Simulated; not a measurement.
# Na on the Cu(111) surface

Na atoms on one face of a Cu(111) slab of four planes, one for every four atoms of the outermost plane. The atoms were relaxed with PBE. Deeper planes are drawn paler.

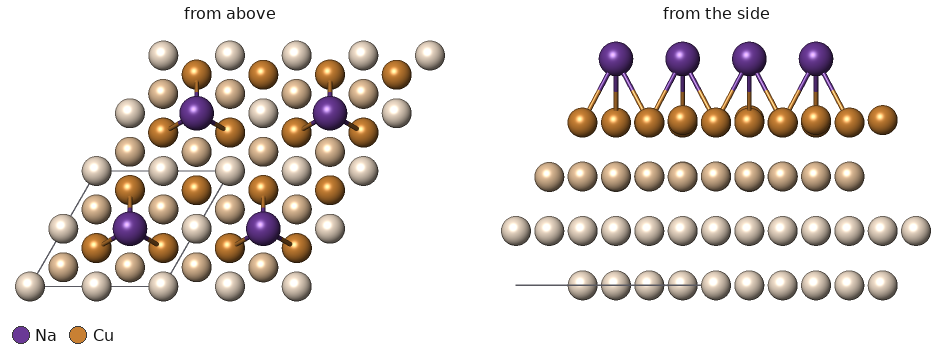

Each Na sits in a hollow between three atoms, 2.41 Å above the outermost plane of Cu, with Na–Cu distances of 2.85 Å. No atom of the second plane lies below it, which makes it the fcc hollow. Whether another site would be lower in energy isn't told by this run.

Run time: 2.3 min on 4 threads of Intel Xeon at 2.70GHz, shared host (relaxation of atoms and DOS, PBE, NaCu16, 17 atoms, k-mesh 6×6×1, cutoff 420 eV).
